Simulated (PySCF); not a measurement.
NMR shielding calculation, with input and output: C5H7F3S

C5H7F3S, computed with GIAO LC-wPBE/def2-SVPD NMR shielding, non-relativistic, gas phase (PySCF 2.14.0).

The geometry comes from this level: GFN2-xTB. It belongs to a series of runs on one base structure; here: LC-wPBE/def2-SVPD; aux def2-universal-jkfit; guess huckel. Figures and captions count atoms from 1; the log counts them from 0 in places.

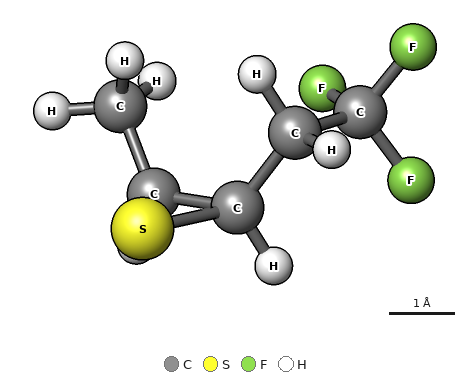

Fig. 1: The input geometry (ball-and-stick view, seen at a tilt). Bond lengths as drawn: C–C 1.49 to 1.52 Å, C–F 1.34 Å, C–H 1.09 Å and C–S 1.81 Å.

## Results in brief

| quantity | value |
| --- | --- |
| outcome | converged |
| total energy | −891.622872 hartree |
| HOMO | −9.61 eV |
| LUMO | 1.76 eV |
| dipole moment | 0.94 D |
| isotropic shielding, C | 67.6 to 181.9 ppm |
| isotropic shielding, S | 720.2 ppm |
| isotropic shielding, F | 273.9 to 279.5 ppm |
| isotropic shielding, H | 29.0 to 31.1 ppm |
| hardware | 1 CPU thread, shared host |
| wall time | 88 s |
| peak memory | 1.1 GiB |

Settings chosen away from the usual ones: LC-wPBE/def2-SVPD; aux def2-universal-jkfit; guess huckel.

## Input file
```
{"job": {"kind": "nmr", "xc": "LC-wPBE", "basis": "def2-SVPD", "pop": true, "scf": {"aux": "def2-universal-jkfit", "guess": "huckel"}}, "charge": 0, "multiplicity": 1}
C      1.775539     0.872078     0.335190
C      1.409785    -0.537464    -0.038333
S      1.135218    -0.915264    -1.791350
C      0.018804    -0.948824    -0.373025
C     -1.135196     0.027778    -0.372323
C     -1.798152     0.072217     0.993035
F     -0.964189     0.477457     1.962596
F     -2.841456     0.913972     1.013092
F     -2.263904    -1.127043     1.371211
H      1.336268     1.592893    -0.349673
H      2.855857     0.990158     0.301322
H      1.434842     1.086658     1.346864
H      2.008273    -1.292636     0.462615
H     -0.278051    -1.953543    -0.084013
H     -0.806409     1.035955    -0.625617
H     -1.894828    -0.285447    -1.093069
```

The first line tells a small driver script what to run in PySCF; the rest is the geometry in Å.

Run as:
```bash
OMP_NUM_THREADS=1 python <driver script> task.json out
```

## The program's output
```
final grid: 140208 points
cycle   1  E = -887.4134853922  dE = -5.425e-02  |g| = 4.607e+00  |ddm| = 1.634e+01
cycle   2  E = -875.1009085243  dE =  1.231e+01  |g| = 6.376e+00  |ddm| = 1.521e+02
cycle   3  E = -890.7611769662  dE = -1.566e+01  |g| = 1.747e+00  |ddm| = 1.518e+02
cycle   4  E = -891.5379094693  dE = -7.767e-01  |g| = 6.508e-01  |ddm| = 9.431e+00
cycle   5  E = -891.6187249677  dE = -8.082e-02  |g| = 1.147e-01  |ddm| = 1.539e+00
cycle   6  E = -891.6222108234  dE = -3.486e-03  |g| = 4.464e-02  |ddm| = 6.229e-01
cycle   7  E = -891.6227938553  dE = -5.830e-04  |g| = 1.497e-02  |ddm| = 1.814e-01
cycle   8  E = -891.6228608448  dE = -6.699e-05  |g| = 6.045e-03  |ddm| = 6.283e-02
cycle   9  E = -891.6228701871  dE = -9.342e-06  |g| = 1.986e-03  |ddm| = 2.143e-02
cycle  10  E = -891.6228720267  dE = -1.840e-06  |g| = 6.170e-04  |ddm| = 9.642e-03
cycle  11  E = -891.6228716321  dE =  3.946e-07  |g| = 2.190e-04  |ddm| = 2.708e-03
cycle  12  E = -891.6228716584  dE = -2.634e-08  |g| = 1.050e-04  |ddm| = 1.353e-03
cycle  13  E = -891.6228716651  dE = -6.730e-09  |g| = 2.785e-05  |ddm| = 6.267e-04
cycle  14  E = -891.6228716662  dE = -1.114e-09  |g| = 1.441e-05  |ddm| = 2.257e-04
cycle  15  E = -891.6228716665  dE = -2.310e-10  |g| = 5.721e-06  |ddm| = 1.039e-04
converged SCF energy = -891.6228716665

GIAO shielding tensors (ppm)
atom      isotropic    diamagn.    paramagn.     s11        s22        s33       span
  0 C      181.902     259.546     -77.644    166.876    180.028    198.801     31.925
  1 C      164.344     236.810     -72.465    131.978    178.557    182.498     50.520
  2 S      720.163    1048.861    -328.698    312.303    755.910   1092.276    779.972
  3 C      167.540     234.165     -66.626    139.934    176.815    185.870     45.937
  4 C      161.215     273.228    -112.013    142.108    156.006    185.531     43.424
  5 C       67.636     238.359    -170.723     64.294     66.910     71.705      7.411
  6 F      279.510     469.385    -189.875    200.116    288.460    349.954    149.838
  7 F      273.897     460.024    -186.128    190.990    276.608    354.091    163.101
  8 F      279.308     461.452    -182.144    197.430    288.732    351.762    154.332
  9 H       31.059      30.986       0.073     26.655     29.603     36.919     10.263
 10 H       30.015      19.215      10.799     25.110     27.199     37.734     12.624
 11 H       29.957      31.477      -1.520     24.024     29.144     36.704     12.681
 12 H       29.098      33.908      -4.809     22.721     25.984     38.589     15.867
 13 H       28.954      36.292      -7.339     21.260     27.905     37.696     16.436
 14 H       29.827      31.492      -1.665     25.401     30.522     33.559      8.157
 15 H       29.031      26.579       2.452     23.462     29.026     34.606     11.144
```

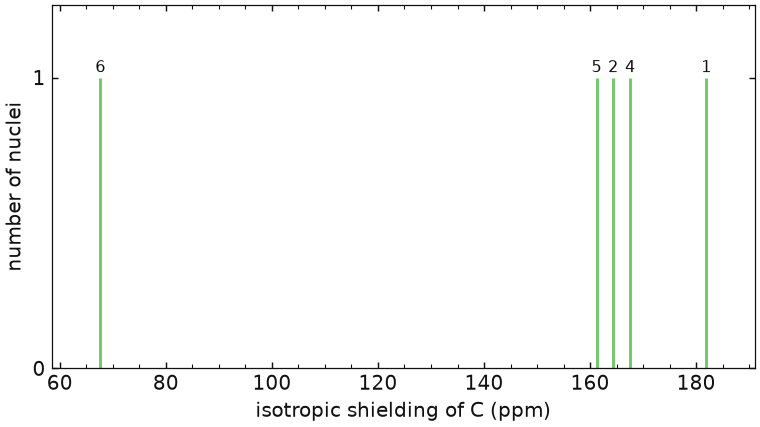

Fig. 2: Isotropic shieldings of the carbon nuclei in this fixed geometry, labelled by atom number; shielding grows to the right, so chemical shift grows to the left. The least shielded is C6 (67.6 ppm), the most shielded C1 (181.9 ppm).

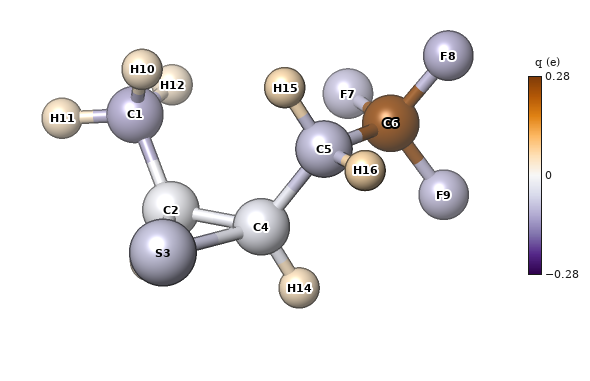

Fig. 3: Hirshfeld charges, as the colour of each atom (ball-and-stick view, seen at a tilt; atoms are numbered from 1 in the order of the input). By element: C −0.12 to +0.26, S −0.08, F −0.11 to −0.09 and H +0.04 to +0.06 e.

Hardware used: one thread of Arm Neoverse V1. The machine was shared with other jobs.
